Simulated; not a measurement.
## ZrCl4 (charge +1): geometry relaxation

ZrCl4, charge +1, multiplicity 2, computed with HF/STO-3G, UHF.

The geometry was optimised with HF/STO-3G.

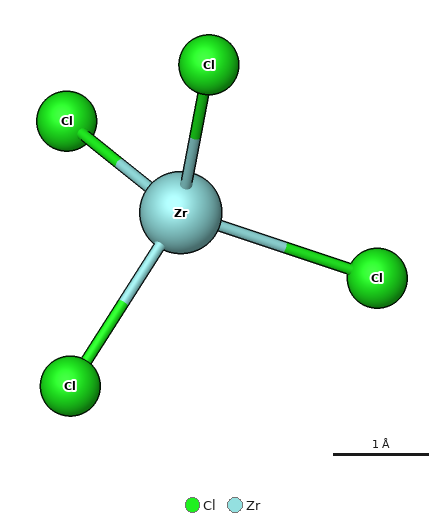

The input geometry (ball-and-stick view, seen at a tilt). Sticks mark near contacts. Bond lengths as drawn: Cl–Zr 2.32 Å.

## Key numbers

- outcome: converged
- total energy: −5321.672773 hartree
- basis functions: 63
- largest force: 0.005 eV/Å
- ⟨S²⟩: 0.752
- SCF solution under orbital rotations: stable
- hardware: 1 thread of Arm Neoverse V1, 24 GiB of memory available, shared host
- wall time: 55 s
- peak memory: 0.28 GiB

## Input
```yaml
crystal:
  periodic: [false, false, false]
  atoms:
    - {symbol: Cl, position_ang: [-0.110002, -0.230925, 2.303040]}
    - {symbol: Zr, position_ang: [-0.000004, 0.000002, -0.000000]}
    - {symbol: Cl, position_ang: [1.546193, -1.499962, -0.853704]}
    - {symbol: Cl, position_ang: [-2.082851, -0.430319, -0.919777]}
    - {symbol: Cl, position_ang: [0.646644, 2.161214, -0.529558]}
basis:
  gaussian:
    orbitals: STO-3G
relax: {}
total_charge: 1
hamiltonian:
  xc: hf
magnetization:
  spin_polarized: true
  initial_magnetization: 1
```

Command:
```bash
dft run molecule.yaml --threads 1 --pin off --max-ram 3480MiB --events-out events.jsonl --progress --plain --runs-dir runs
```

## What the program printed
```
The last accepted step is kept in runs//last_step.txt (removed where the run ends without a failure and the disk answers)
Functional definition: HF
  name "HF"
  exchange = exact_x
  correlation = 0
786 factors; integrals over basis functions are off by at most 3.5e-5 eV
mean field evaluation 1: about -144803.6781 eV, gradient 2.3e1 eV
mean field evaluation 2: about -144803.6934 eV, gradient 2.3e1 eV
mean field evaluation 4: about -144808.8581 eV, gradient 1.7e0 eV
mean field evaluation 8: about -144809.0831 eV, gradient 2.3e-1 eV
mean field evaluation 16: about -144809.0868 eV, gradient 1.5e-3 eV
mean field evaluation 32: about -144809.2450 eV, gradient 3.6e-5 eV
mean field evaluation 64: about -144809.2447 eV, gradient 1.7e-3 eV
mean field evaluation 96: about -144808.1583 eV, gradient 1.4e0 eV
mean field evaluation 128: about -144808.9446 eV, gradient 7.1e-1 eV
mean field evaluation 160: about -144807.7911 eV, gradient 1.1e0 eV
mean field evaluation 192: about -144807.7365 eV, gradient 1.7e-1 eV
mean field evaluation 224: about -144809.0580 eV, gradient 1.2e-2 eV
mean field -144809.24497228 eV, -5321.6415974997 hartree, gradient 3.6e-10 eV, S^2 0.757142; 6 other end points of the search recorded, 0 dependent functions left out
the calculation of the forces begins
reference -144809.24497228 eV, -5321.6415974997 hartree; 54, 53 occupied and 9, 10 virtual orbitals, 786 factors
WARN: the results are in doubt because the forces break the atoms' symmetry
relax step   1: F+E_penalty+E_count = -144809.24497228 eV  Δ(F+E_penalty+E_count) = +0.000e0 eV  max|allowed force component| = 4.562e0 eV/Å  Δτ_max = 0.0000 Å  (495 SCF iters, accepted)
these checks for a lower state are left out or cut short: starts, cluster_reference, orbital_swaps, neighbouring_geometries, increment
786 factors; integrals over basis functions are off by at most 3.7e-5 eV
mean field -144810.04194219 eV, -5321.6708856037 hartree, gradient 7.0e-6 eV, S^2 0.751388; 0 other end points of the search recorded, 0 dependent functions left out
the calculation of the forces begins
reference -144810.04194219 eV, -5321.6708856037 hartree; 54, 53 occupied and 9, 10 virtual orbitals, 786 factors
relax step   2: F+E_penalty+E_count = -144810.04194219 eV  Δ(F+E_penalty+E_count) = -7.970e-1 eV  max|allowed force component| = 9.102e-1 eV/Å  Δτ_max = 0.1922 Å  (50 SCF iters, accepted)
these checks for a lower state are left out or cut short: starts, cluster_reference, orbital_swaps, neighbouring_geometries, increment
786 factors; integrals over basis functions are off by at most 3.6e-5 eV
mean field evaluation 256: about -144810.0893 eV, gradient 7.1e-6 eV
mean field -144810.08927036 eV, -5321.6726248820 hartree, gradient 7.0e-6 eV, S^2 0.751454; 0 other end points of the search recorded, 0 dependent functions left out
the calculation of the forces begins
reference -144810.08927036 eV, -5321.6726248820 hartree; 54, 53 occupied and 9, 10 virtual orbitals, 786 factors
relax step   3: F+E_penalty+E_count = -144810.08927036 eV  Δ(F+E_penalty+E_count) = -4.733e-2 eV  max|allowed force component| = 8.356e-2 eV/Å  Δτ_max = 0.0420 Å  (50 SCF iters, accepted)
these checks for a lower state are left out or cut short: starts, cluster_reference, orbital_swaps, neighbouring_geometries, increment
786 factors; integrals over basis functions are off by at most 3.6e-5 eV
mean field -144810.09222337 eV, -5321.6727334028 hartree, gradient 8.7e-6 eV, S^2 0.751495; 0 other end points of the search recorded, 0 dependent functions left out
the calculation of the forces begins
reference -144810.09222337 eV, -5321.6727334028 hartree; 54, 53 occupied and 9, 10 virtual orbitals, 786 factors
relax step   4: F+E_penalty+E_count = -144810.09222337 eV  Δ(F+E_penalty+E_count) = -2.953e-3 eV  max|allowed force component| = 2.326e-2 eV/Å  Δτ_max = 0.0270 Å  (43 SCF iters, accepted)
these checks for a lower state are left out or cut short: starts, cluster_reference, orbital_swaps, neighbouring_geometries, increment
786 factors; integrals over basis functions are off by at most 3.6e-5 eV
mean field -144810.09326312 eV, -5321.6727716131 hartree, gradient 5.3e-6 eV, S^2 0.751545; 0 other end points of the search recorded, 0 dependent functions left out
the calculation of the forces begins
reference -144810.09326312 eV, -5321.6727716131 hartree; 54, 53 occupied and 9, 10 virtual orbitals, 786 factors
relax step   5: F+E_penalty+E_count = -144810.09326312 eV  Δ(F+E_penalty+E_count) = -1.040e-3 eV  max|allowed force component| = 1.483e-2 eV/Å  Δτ_max = 0.0295 Å  (43 SCF iters, accepted)
these checks for a lower state are left out or cut short: starts, cluster_reference, orbital_swaps, neighbouring_geometries, increment
786 factors; integrals over basis functions are off by at most 3.6e-5 eV
mean field evaluation 288: about -144810.0933 eV, gradient 5.1e-5 eV
mean field -144810.09329547 eV, -5321.6727728019 hartree, gradient 7.2e-6 eV, S^2 0.751548; 0 other end points of the search recorded, 0 dependent functions left out
the calculation of the forces begins
reference -144810.09329547 eV, -5321.6727728019 hartree; 54, 53 occupied and 9, 10 virtual orbitals, 786 factors
relax step   6: F+E_penalty+E_count = -144810.09329547 eV  Δ(F+E_penalty+E_count) = -3.235e-5 eV  max|allowed force component| = 3.523e-3 eV/Å  Δτ_max = 0.0035 Å  (42 SCF iters, accepted)
786 factors; integrals over basis functions are off by at most 3.6e-5 eV
mean field evaluation 320: about -144810.0873 eV, gradient 1.3e-2 eV
mean field evaluation 352: about -144809.6514 eV, gradient 1.2e0 eV
mean field evaluation 384: about -144810.0869 eV, gradient 1.8e-1 eV
```

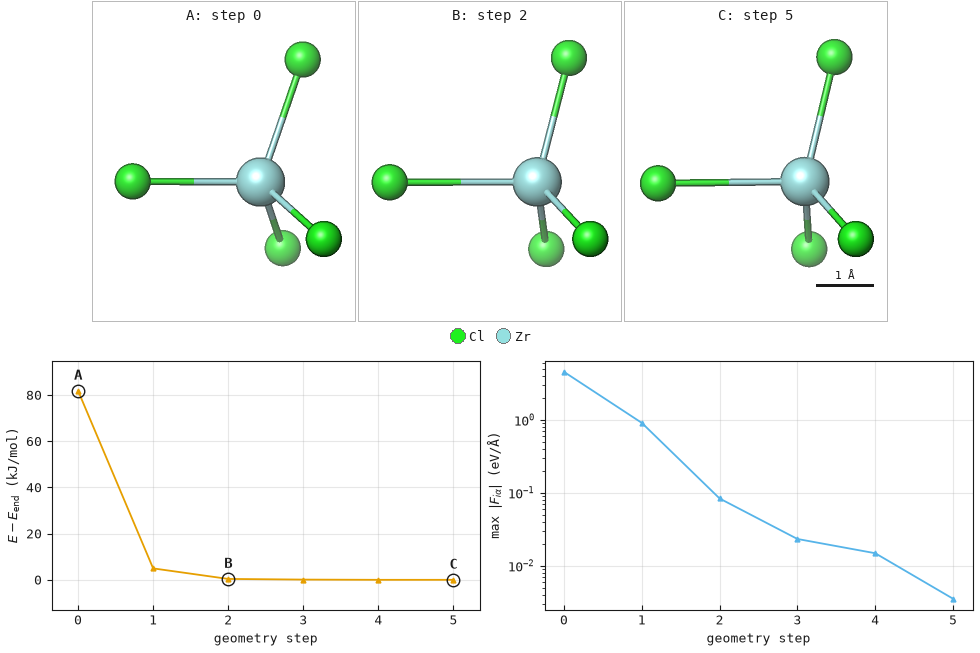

Frames of the relaxation (ball-and-stick view, seen at a tilt) above the curves, on which the letters mark them (the first geometry is step 0 here and step 1 in the log).

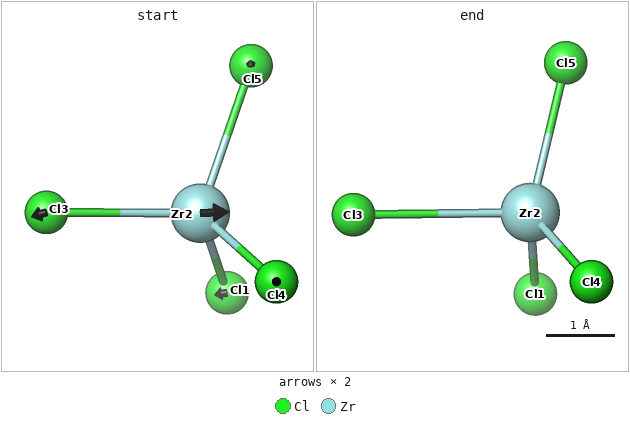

Before (left) and after (right) the relaxation, at one scale (ball-and-stick view, seen at a tilt). The black arrows give the displacements, magnified 2 times. The atom that moves furthest after the best rigid fit is Zr2 (0.22 Å). By element the largest moves are Zr 0.22 Å, Cl 0.13 Å. Among the contacts that change: Zr2–Cl3 2.317 → 2.648 Å, Cl1–Zr2 2.317 → 2.283 Å. Among the angles that change: Cl1–Zr2–Cl3 109.5° → 99.7°, Cl1–Zr2–Cl4 109.5° → 115.5°, Cl4–Zr2–Cl5 109.5° → 114.3°. After 5 geometry steps the energy has fallen by 81.9 kJ/mol. Largest force component: 4.6 eV/Å at the start, 0.0035 eV/Å at the end. (Atoms are counted from 1 in the order of the input.)

```
mean field -144810.09329547 eV, -5321.6727728019 hartree, gradient 7.3e-6 eV, S^2 0.751548; 5 other end points of the search recorded, 0 dependent functions left out
the calculation of the forces begins
reference -144810.09329547 eV, -5321.6727728019 hartree; 54, 53 occupied and 9, 10 virtual orbitals, 786 factors
Total energy: -144810.09329547 eV, -5321.6727728019 hartree
Atom 0 at    -0.039416    -0.304594     2.298554 Å, force     0.000187    -0.000351     0.001025 eV/Å
Atom 1 at    -0.151174     0.149609     0.063827 Å, force    -0.003191     0.003523    -0.001077 eV/Å
Atom 2 at     1.630341    -1.591419    -0.834909 Å, force     0.001832    -0.001783    -0.000971 eV/Å
Atom 3 at    -2.103282    -0.440266    -0.961511 Å, force     0.001222    -0.000091     0.000602 eV/Å
Atom 4 at     0.663511     2.186680    -0.565960 Å, force    -0.000049    -0.001298     0.000421 eV/Å
Dipole moment:     0.574775    -0.557712    -0.316532 e Å
```

## Trajectory as extended XYZ (Å, eV, eV/Å), 6 frames, from step=1 to step=6
```
5
Properties=species:S:1:pos:R:3:forces:R:3 step=1 energy=-144809.24497
Cl   -0.1100   -0.2309    2.3030    0.2385  -0.1093  -0.9425
Zr    0.0000    0.0000    0.0000   -4.5617   4.4401   2.4208
Cl    1.5462   -1.5000   -0.8537    3.4820  -3.3882  -1.8541
Cl   -2.0829   -0.4303   -0.9198    0.9708   0.0511   0.2665
Cl    0.6466    2.1612   -0.5296   -0.1296  -0.9937   0.1092
5
Properties=species:S:1:pos:R:3:forces:R:3 step=2 energy=-144810.04194
Cl   -0.0994   -0.2403    2.2909    0.0341  -0.1580   0.8106
Zr   -0.1291    0.1260    0.0665    0.6172  -0.6262  -0.1584
Cl    1.6613   -1.6135   -0.9052   -0.1249   0.1184   0.0872
Cl   -2.0731   -0.4242   -0.9200   -0.8712  -0.2444  -0.4566
Cl    0.6403    2.1520   -0.5321    0.3448   0.9102  -0.2828
5
Properties=species:S:1:pos:R:3:forces:R:3 step=3 energy=-144810.08927
Cl   -0.0776   -0.2669    2.3150    0.0226  -0.0117  -0.0799
Zr   -0.1294    0.1265    0.0650   -0.0145   0.0178  -0.0168
Cl    1.6568   -1.6120   -0.8830   -0.0775   0.0735   0.0544
Cl   -2.1013   -0.4305   -0.9452    0.0809   0.0041   0.0278
Cl    0.6514    2.1830   -0.5517   -0.0115  -0.0836   0.0146
5
Properties=species:S:1:pos:R:3:forces:R:3 step=4 energy=-144810.09222
Cl   -0.0619   -0.2823    2.3078    0.0144  -0.0118  -0.0221
Zr   -0.1377    0.1353    0.0644   -0.0211   0.0225  -0.0014
Cl    1.6431   -1.6006   -0.8628   -0.0185   0.0166   0.0187
Cl   -2.1005   -0.4353   -0.9518    0.0227  -0.0040   0.0039
Cl    0.6570    2.1829   -0.5576    0.0025  -0.0233   0.0010
5
Properties=species:S:1:pos:R:3:forces:R:3 step=5 energy=-144810.09326
Cl   -0.0418   -0.3022    2.2993    0.0018  -0.0002  -0.0113
Zr   -0.1490    0.1475    0.0631   -0.0148   0.0134   0.0145
Cl    1.6315   -1.5923   -0.8373    0.0082  -0.0082  -0.0033
Cl   -2.1032   -0.4395   -0.9602    0.0043  -0.0007   0.0004
Cl    0.6625    2.1864   -0.5648    0.0005  -0.0044  -0.0002
5
Properties=species:S:1:pos:R:3:forces:R:3 step=6 energy=-144810.09329
Cl   -0.0394   -0.3046    2.2986    0.0002  -0.0004   0.0010
Zr   -0.1512    0.1496    0.0638   -0.0032   0.0035  -0.0011
Cl    1.6303   -1.5914   -0.8349    0.0018  -0.0018  -0.0010
Cl   -2.1033   -0.4403   -0.9615    0.0012  -0.0001   0.0006
Cl    0.6635    2.1867   -0.5660    0.0000  -0.0013   0.0004
```
